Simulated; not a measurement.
This input was run:

```
crystal:
  lattice:
    - [6.2874343904, 0.0, 0.0]
    - [-3.1437171952, 5.4450779067, 0.0]
    - [0.0, 0.0, 5.1721066613]
  atoms:
    - { symbol: Na, position: [0.3333333333, 0.6666666667, 0.0] }
    - { symbol: Na, position: [0.6666666667, 0.3333333333, 0.0] }
    - { symbol: Lu, position: [0.0, 0.0, 0.0] }
    - { symbol: Si, position: [0.0, 0.0, 0.5] }
basis:
  ecutwfc: 420
kpoints:
  mp_grid: { grid: [12, 12, 10] }
  band_path:
    path:
      - [[0.0, 0.0, 0.0], [0.5, 0.0, 0.0], [0.33333333, 0.33333333, 0.0], [0.0, 0.0, 0.0], [0.0, 0.0, 0.5], [0.5, 0.0, 0.5], [0.33333333, 0.33333333, 0.5], [0.0, 0.0, 0.5]]
      - [[0.5, 0.0, 0.5], [0.5, 0.0, 0.0]]
      - [[0.33333333, 0.33333333, 0.5], [0.33333333, 0.33333333, 0.0]]
    npoints: 14
hamiltonian:
  xc: pbe
scf:
  occupations: { method: gaussian, width: 0.1 }
  n_extra_bands: 10
output:
  forces: true
  stress: true
  eigenvalues: true
  populations: true
  dos: { projected: true, de: 0.02, nscf_kmesh: { grid: [15, 15, 12] } }
  bader: true
  write_density: true
  write_potential: true
  elf: true
  volumetric_format: npy
```

Launched with:
```bash
dft run input.yaml --threads 1 --pin off --max-ram 2560MiB --backend cpu --events-out ev --progress --plain --runs-dir out
```

Predict the main features of the band structure and density of states. The path is Γ–M–K–Γ–A–L–H–A|L–M|H–K.

A metal: bands cross the Fermi level along this path. At M the nearest levels lie 0.17 eV below and 0.58 eV above the Fermi level. The density of states at the Fermi level isn't well fixed here: it changes fast, and within 0.3 eV it runs from 2.5 to 5.4 per eV and cell. By projected weight, the states within 0.3 eV of the Fermi level are Si (45 %), Lu (40 %) and Na (15 %).

The structure is an invented one, so it need not be a known or stable phase. Spin-orbit coupling is left out, which matters for Lu.

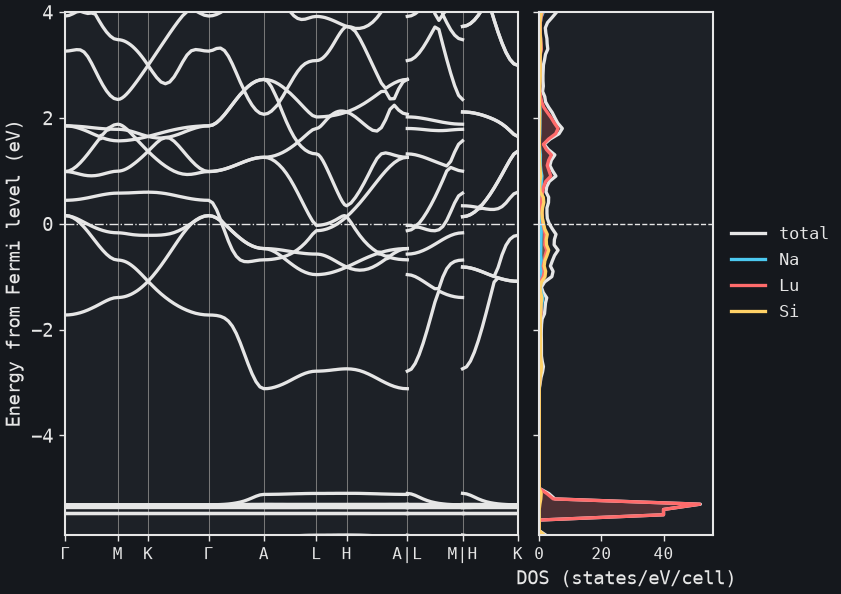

Band structure and density of states. Energies are counted from the Fermi level. The partial curves are projected on Löwdin-orthogonalised atomic shells.

Cost: the PBE single point behind this (4 atoms in its input) took 1.9 min of wall time on one thread of Arm Neoverse V2, with a peak memory of 0.97 GiB. The host was shared, and the program was a development build.
